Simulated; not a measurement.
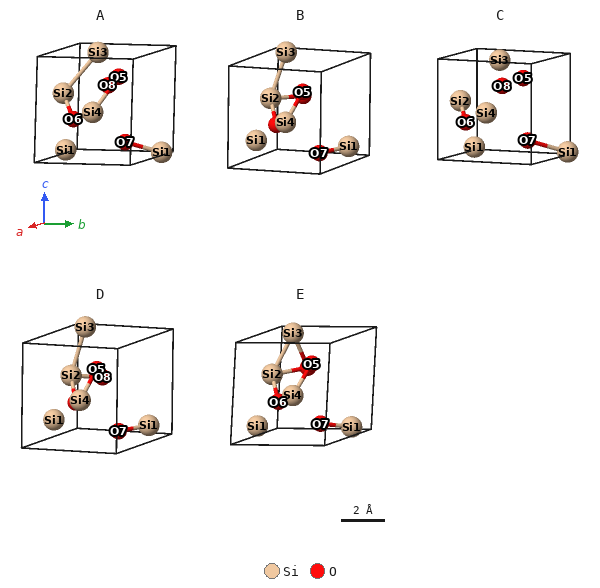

5 geometries from one relaxation of solid SiO (built on the FeSi (B20)_198 type) (coarse preliminary run), in shuffled order. The picture is a ball-and-stick view of the cell of the calculation, seen slightly off an axis.

All numbers below come from DFT PBE, scalar-relativistic, plane waves, PAW. (plane-wave cutoff 420 eV; k-point mesh 4 × 4 × 4; occupations gaussian; smearing width 0.1 eV; no spin polarisation; cell and atoms relaxed; force threshold 0.015 eV/Å; at most 120 steps)

### Order the frames from highest to lowest energy.

C, A, E, B, D. They are steps 0, 3, 6, 9, 29, at +7.128 eV per cell of the calculation, +4.005 eV per cell of the calculation, +1.358 eV per cell of the calculation, +0.370 eV per cell of the calculation relative to the last. The energy falls by 7.128 eV per cell of the calculation in 22 accepted moves (29 points after the start). Largest force component: 7.2 eV/Å at the start, 0.0096 eV/Å at the end. The pressure goes from 14.81 to −0.01 GPa. The line search rejected the trial steps at points 13, 15, 18, 25 of the run. The SCF was repeated 3 times at an unchanged geometry on a basis and grid sized afresh for the cell, which shifted the energy by 0.123 eV per cell of the calculation at most. The largest moves relative to the cell, 0.99 Å, are those of Si1 and O6. Si1 goes along [1 −2 1]. Largest moves by element: Si 0.99 Å, O 0.99 Å. The volume changes by +3.4 %, with a 4.790 → 5.226 Å (+9.1 %), b 4.801 → 4.641 Å (−3.3 %), c 4.800 → 4.970 Å (+3.5 %), α 90.3° → 92.3°, β 89.9° → 99.5°, γ 89.7° → 105.5°. Some distances before and after: Si2–O5 2.398 → 3.863 Å, Si1–O8 2.434 → 3.762 Å, Si2–O7 2.458 → 3.345 Å, Si1–Si4 3.224 → 2.377 Å. New bonds form: Si1–Si4 (3.22 → 2.38 Å), Si2–O8 (2.24 → 1.70 Å), Si3–O6 (2.47 → 1.77 Å), Si4–O5 (2.40 → 1.67 Å). Bond angles that change, for instance: Si1–O7–Si3 126.2° → 145.8°, O5–Si1–O7 108.0° → 102.2°. The space group stays P1 (No. 1).

Run time: the PBE cell relaxation behind this (8 atoms in its input) needed 2.8 min of wall time on one thread of Intel Xeon 6975P-C (Granite Rapids), with a peak memory of 0.42 GiB. The command was `dft run input.yaml --threads 1 --pin off --max-ram 2560MiB --backend cpu --events-out ev --progress --plain --runs-dir out`. The host was shared, so the time is rough. The program was a development build.
